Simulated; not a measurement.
# Correcting a cheap level on O-containing molecules

The atomisation enthalpy at 298 K in kJ/mol of 6 O-containing molecules: x at PBE/6-311+G**, y from tabulated heats of molecules and atoms (Active Thermochemical Tables, CRC Handbook of Chemistry and Physics, NIST-JANAF tables). Shapes, held fixed at every level: PBE0-D4/def2-TZVP. Flexible molecules stand in one conformer, not always the lowest. Computed values hold a harmonic thermal term (PBE0-D4/def2-TZVP) and the atoms' spin-orbit lowering. Programs: an electronic-structure code.

| molecule | x (kJ/mol) | y (kJ/mol) |
| --- | --- | --- |
| SO3 (sulfur trioxide) | 1342 | 1420 |
| SO2F2 (sulfuryl fluoride) | 1561 | 1693 |
| HNO3 (peroxynitrous acid) | 1603 | 1451 |
| C3O2 (carbon suboxide) | 2945 | 2745 |
| C2H4O2 (methyl formate) | 3239 | ? |
| C2H4O2 (acetic acid) | 3312 | 3236 |

Q: Fit y = c + s·x to the known rows and predict y for C2H4O2 (methyl formate).

A: 
1. Means of the 5 rows: x = 2152.60, y = 2109.0.
2. Σ(Δx)² = 3281229, Σ(Δx·Δy) = 2976856, so the slope is 2976856/3281229 = 0.90724.
3. Intercept: 2109.0 − (0.90724) × 2152.60 = 156.1. The largest residual of the fit is 159.
4. C2H4O2 (methyl formate): 156.1 + 0.90724 × 3239 = 3095 kJ/mol.

The tabulated heats give 3162 kJ/mol, so the prediction is off by -67 kJ/mol, within the largest residual. Uncorrected, PBE/6-311+G** misses it by +77 kJ/mol, and the other rows by 128 on average. The line overshoots: the miss goes from +77 to -67. Left out in turn, the other rows are missed by 161 kJ/mol on average, worse than no correction. The heats of SO2F2 come from older tables and can be uncertain by 10 kJ/mol or more.

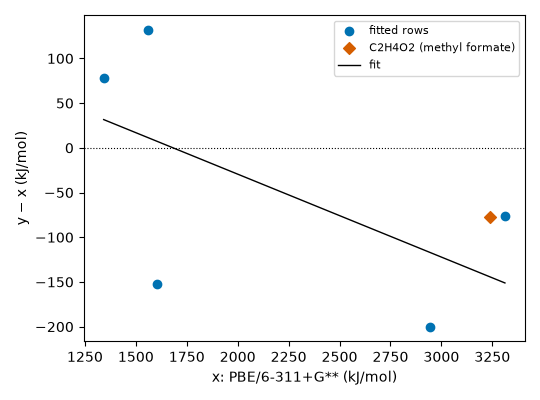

The correction y − x against x, with the fitted line and the withheld molecule.

Time and hardware: 37 timed runs behind this took 0.1 s to 2.7 min of wall time each (median 5.1 s), on 1 to 4 threads of various AMD EPYC, Arm Neoverse and Intel Xeon processors (where recorded). Launch command of the longest: `dft run input.yaml --threads 1 --pin off --max-ram 3480MiB --events-out events.jsonl --progress --plain --runs-dir runs`. Some hosts were shared, and the program was a development build.
